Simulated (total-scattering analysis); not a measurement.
# Who sits next to whom in amorphous Cu₃₇Zr₆₃?

Amorphous Cu₃₇Zr₆₃ at 300 K, in a periodic box of 500 atoms; classical molecular dynamics, Finnis-Sinclair Cu-Zr potential (Mendelev, file CuZr_mm.eam.fs of the LAMMPS distribution). The density is 6.87 g/cm³. All curves are averages over 8.0 ps. How it was made: 500 atoms placed at random at 6.52 g/cm³, melted at 2870 K for 8 ps, cooled at 25 K/ps. So fast a quench leaves no time for crystals.

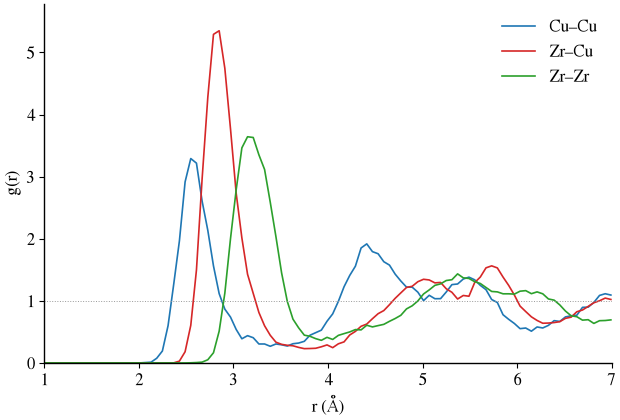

The Cu–Cu curve has its first peak at 2.58 Å and its first minimum at 3.54 Å. Counting up to there gives 2.71 Cu atoms around each Cu. g(r) doesn't fall to zero there (it stays at 0.29), so the count depends somewhat on where the shell is taken to end. At larger r the curves settle towards 1, since the order is only local. Where g is still large at the end of a shell, the count depends much on where that end is set.

| pair a–b | first peak (Å) | end of the first shell (Å) | g there | b around a | a around b |
| --- | --- | --- | --- | --- | --- |
| Cu–Cu | 2.58 | 3.54 | 0.29 | 2.71 | 2.71 |
| Zr–Cu | 2.83 | 3.80 | 0.24 | 4.89 | 8.19 |
| Zr–Zr | 3.15 | 3.96 | 0.39 | 8.68 | 8.68 |

Unless a measurement is named, the values are calculated.

Measured cost: 2 min on 1 thread of Arm Neoverse V1, shared host (LAMMPS, dynamics of 62994 steps in all, Zr313Cu187, 500 atoms).
